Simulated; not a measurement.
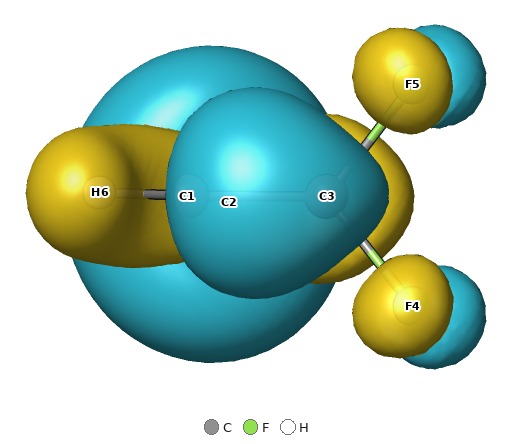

*C$_{3}$HF$_{2}$ (SMILES FC1(F)[C-]=C1) (charge −1). The HOMO at ±0.08 Å⁻³ᐟ² (yellow and cyan are the two phases), seen across its widest extent.*

Geometry: PBE0-D3(BJ)/def2-SVPD.

Computed with isolated molecule in a Gaussian basis; Kohn-Sham density functional theory, functional PBE0.

```xyz
6

C    -0.2167    0.5666    1.0190
C     0.4697    1.4403    0.2300
C     0.3399    0.0187   -0.1300
F    -0.3989   -0.4221   -1.2452
F     1.4340   -0.8683   -0.1445
H    -0.7991    0.4348    1.9353
```

Where does this orbital lie, and at what energy?

Its weight (Hirshfeld) is mainly on C2 (about 60 %), C3 (about 15 %) and C1 (about 15 %). Its energy is −0.58 eV.

Time and hardware: the run behind this (6 atoms in its input) needed 3.9 s of wall time on 2 threads of Arm Neoverse V1. The host was shared, so the time is rough. The program was a development build.
